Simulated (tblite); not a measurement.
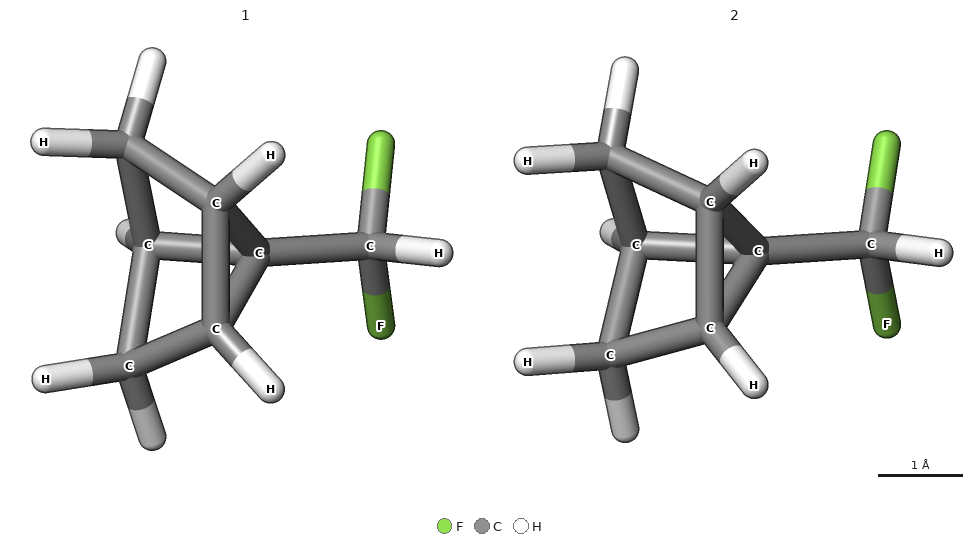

Two geometries of C₇H₈F₂, drawn at one scale. One is the start of a relaxation, the other its converged end. A stick model, seen at a tilt.

The calculation used GFN2-xTB geometry optimisation, gas phase (tblite 0.8.0). 

> Which geometry has the lower energy?

Structure 2 is the relaxed one. The largest moves after the best rigid fit, 0.24 Å, are those of H atoms. By element the largest moves are H 0.24 Å, F 0.22 Å, C 0.16 Å. Among the contacts that change: C–C 1.445 → 1.559 Å, C–C 1.597 → 1.536 Å, C–C 1.490 → 1.517 Å, C–C 1.482 → 1.505 Å. Among the angles between lasting bonds that change: C–C–C 112.6° → 103.0°, C–C–H 119.5° → 127.9°, C–C–H 119.6° → 127.8°. Over 38 geometry steps the energy falls by 101.8 kJ/mol.

Cost: the GFN2-xTB geometry optimisation behind this (17 atoms in its input) needed 0.23 s of wall time on one thread of Intel Xeon Platinum 8488C, with a peak memory of 0.18 GiB. The host was shared with other jobs.
